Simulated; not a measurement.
# Ge2Sb2O: one candidate of a structure search

Aim: relax a trial structure of Ge2Sb2O and see where it ends.

Program: an electronic-structure code. Level of theory: DFT PBE, scalar-relativistic, plane waves, PAW. These are calculated values, not measurements.

## Step 1: Starting point

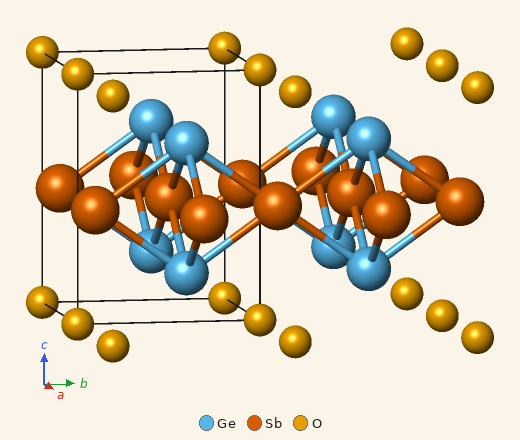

Start, viewed slightly off an axis; germanium blue, antimony orange, oxygen amber. 2×2×1 cells are drawn. Atoms on the faces are drawn again on the opposite ones.

Coordinates:

```xyz
5
Lattice="4.4328 0.0000 0.0000 0.0000 4.4328 0.0000 0.0000 0.0000 6.0130" Properties=species:S:1:pos:R:3 pbc="T T T"
Ge    2.2164    2.2164    1.4431
Ge    2.2164    2.2164    4.5698
Sb    0.0000    2.2164    3.0065
Sb    2.2164    0.0000    3.0065
O     0.0000    0.0000    0.0000
```

Recipe of the guess: species swapped into a database cell of CeMg2Si2 (P4/mmm, No. 123), with O on the Ce sites, Sb on the Mg sites and Ge on the Si sites. Lengths come from tabulated atomic sizes and are only a guess.

## Step 2: The guess as it stands, on a coarse mesh

Contents of input.yaml:

```yaml
crystal:
  lattice:
    - [4.43279539, 0.0, 0.0]
    - [0.0, 4.43279539, 0.0]
    - [0.0, 0.0, 6.01295643]
  atoms:
    - { symbol: Ge, position: [0.5, 0.5, 0.23999999] }
    - { symbol: Ge, position: [0.5, 0.5, 0.76000001] }
    - { symbol: Sb, position: [0.0, 0.5, 0.5] }
    - { symbol: Sb, position: [0.5, 0.0, 0.5] }
    - { symbol: O, position: [0.0, 0.0, 0.0] }
basis:
  ecutwfc: 420
kpoints:
  mp_grid: { grid: [4, 4, 4] }
hamiltonian:
  xc: pbe
scf:
  occupations: { method: gaussian, width: 0.1 }
  lower_state_search: "off"
output:
  forces: true
  stress: true
  eigenvalues: true
```

The run is started by

```sh
dft run input.yaml --threads 1 --pin off --max-ram 2560MiB --backend cpu --events-out ev --progress --plain --runs-dir out
```

The program printed (excerpt; [...] marks lines left out):

```text
[...]
SCF converged after 7 iterations
Free energy (F): -22119.411633 eV
[...]
E sigma→0 (E₀):  -22119.393985 eV
Entropy (-TS):   -0.035295 eV (-7.059 meV/atom)
Fermi energy:    7.997782 eV
[...]
--- Forces (eV/Å), atoms counted from 1 ---
  atom   1  Ge     0.00000000     0.00000000    -3.20099012
  atom   2  Ge     0.00000000     0.00000000     3.20099012
  atom   3  Sb     0.00000000     0.00000000     0.00000000
  atom   4  Sb     0.00000000     0.00000000     0.00000000
  atom   5  O     -0.00000000    -0.00000000     0.00000000
[...]
--- Stress (GPa, compression-positive) ---
        7.980884       0.000000       0.000000
        0.000000       7.980884       0.000000
        0.000000       0.000000       5.197755
  P = ⅓ Tr σ = 7.0532 GPa (70.532 kbar)
--- Band table (eV; the first three rows and the last of 18) ---
[...]
```

Run time: 4.5 s. Hardware: 1 thread of Intel Xeon Platinum 8259CL at 2.50GHz (Skylake/Cascade Lake), shared host; peak memory 0.46 GiB.

The probe gives pressure 7.1 GPa, largest force 3.20 eV/Å, gap on this mesh none (metal). A cheap, loose relaxation comes first.

(Part 1 of 3 ends here.)
